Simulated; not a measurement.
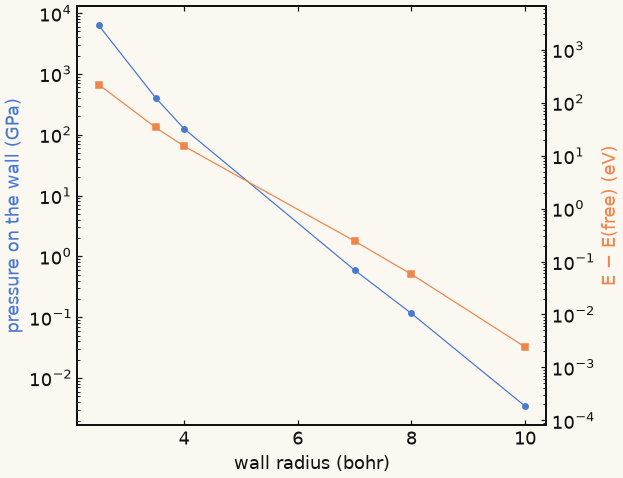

System: the Ac²⁺ ion, configuration [Rn] 7s1 (high spin). It is put inside a hard spherical wall of varying radius. Method: scalar-relativistic Kohn-Sham, r2SCAN, spin-polarised, spherical densities, finite nucleus; computed with the in-house radial solver. The plot shows the pressure on the wall (left axis) and the energy above the free species (right axis).

Question: Read the pressure and the energy cost of confinement.

Answer: The pressure grows from 0.0034 GPa at 10 bohr through 0.59 GPa at 7 bohr to 6300 GPa at 2.5 bohr, and the energy above the free species from 0.00243 eV through 0.244 eV to 219.4 eV. The pressure is −dE/dV with V = 4πR³/3.

Time and hardware: 9 timed runs behind this needed 0.32 to 0.37 s of wall time each (median 0.35 s), on one thread (processor not recorded).
